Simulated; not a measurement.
# BrCl2Ge2H5: the cost of one run

Method: RHF/def2-SVP.

## Step 1: The system as given

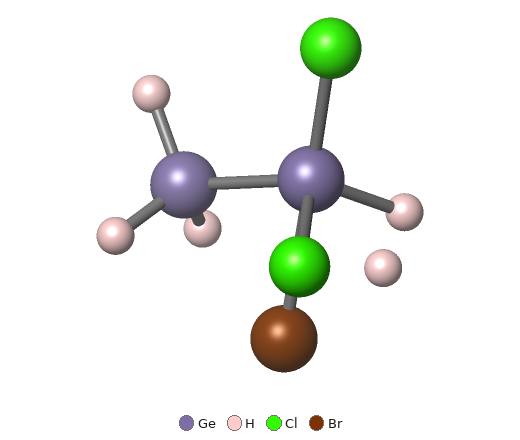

The starting structure, seen from a chosen angle (germanium purple, hydrogen pink, chlorine green, bromine brown).

Coordinates:

```xyz
10

Ge    0.0000    0.0000    0.0000
H     0.0000    0.0000    1.9000
Cl    2.0935    0.0000   -0.7393
Cl   -1.0456    1.8115   -0.7393
Ge   -1.1304   -1.9584   -0.7992
H    -1.8281   -2.6730    0.3861
H    -2.1918   -1.5497   -1.8522
H    -0.1029   -2.9200   -1.4487
Br   -2.5623    0.0000    0.8514
H    -0.9607    0.0000    1.9922
```

## Step 2: Pulling towards end A

Springs on the bonds that form and break draw the guess towards this end; the thresholds are loose.

input.yaml reads:

```yaml
crystal:
  periodic: [false, false, false]
  atoms:
    - { symbol: Ge, position_ang: [0.0, 0.0, 0.0] }
    - { symbol: H, position_ang: [0.0, 0.0, 1.9] }
    - { symbol: Cl, position_ang: [2.0935, 0.0, -0.7393] }
    - { symbol: Cl, position_ang: [-1.0456, 1.8115, -0.7393] }
    - { symbol: Ge, position_ang: [-1.1304, -1.9584, -0.7992] }
    - { symbol: H, position_ang: [-1.8281, -2.673, 0.3861] }
    - { symbol: H, position_ang: [-2.1918, -1.5497, -1.8522] }
    - { symbol: H, position_ang: [-0.1029, -2.92, -1.4487] }
    - { symbol: Br, position_ang: [-2.5623, 0.0, 0.8514] }
    - { symbol: H, position_ang: [-0.9607, 0.0, 1.9922] }
basis:
  gaussian: { orbitals: def2-SVP }
hamiltonian:
  xc: hf
relax:
  f_tol: 0.15
  max_steps: 25
  restrain:
    - { distance: [0, 8], at: 3.6, k: 30.0 }
    - { distance: [9, 1], at: 1.86, k: 30.0 }
    - { distance: [0, 1], at: 1.55, k: 30.0 }
    - { distance: [9, 8], at: 1.55, k: 30.0 }
output:
  orbitals: {}
```

On the command line:

```bash
$ dft run input.yaml --threads 4 --pin off --max-ram 5120MiB --backend cpu --events-out ev --progress --plain --runs-dir out
```

What time and memory should one allow on 4 threads of Arm Neoverse V2, shared host?

About 28 s, with a peak of 0.61 GiB.
